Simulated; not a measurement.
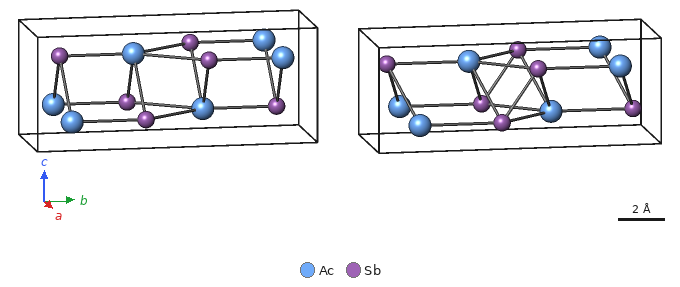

Two geometries of a crystal of AcSb (built on the CrB type) (coarse preliminary run), drawn at one scale. One is the start of a relaxation, the other its converged end. Style: ball-and-stick. Shown: the conventional cell (2 times the calculation's cell), slightly off an axis. Lengths and directions refer to the drawn axes.

Theory: DFT PBE, scalar-relativistic, plane waves, PAW. (plane-wave cutoff 600 eV; k-point mesh 4 × 4 × 4; occupations gaussian; smearing width 0.05 eV; no spin polarisation; cell relaxed at fixed volume; force threshold 0.04 eV/Å; at most 40 steps)

**Which geometry has the lower energy?**

The left one is the relaxed one. The energy falls by 387 meV per atom in 4 accepted moves (5 points after the start). Largest force component: 2.3 eV/Å at the start, 0.034 eV/Å at the end. Pressure: 1.71 GPa at the start and 2.25 GPa at the end. The SCF was repeated once at an unchanged geometry on a basis and grid sized afresh for the cell, which shifted the energy by less than 0.05 meV per atom at most. The largest moves relative to the cell, 0.60 Å, are those of Sb atoms. By element the largest moves are Sb 0.60 Å, Ac 0.27 Å. The drawn cell changes at constant volume: a 4.761 → 4.419 Å (−7.2 %), b 12.582 → 12.478 Å (−0.8 %), c 4.692 → 5.098 Å (+8.7 %). Near-neighbour distances that change, for instance: Sb–Sb 2.845 → 3.791 Å, Ac–Sb 3.658 → 3.293 Å, Ac–Sb 3.550 → 3.683 Å, Ac–Sb 3.495 → 3.376 Å. The space group stays Cmcm (No. 63).

The PBE fixed-volume relaxation behind this (4 atoms in its input) needed 74 s (wall time) on 2 threads (processor not recorded). The program was a development build.
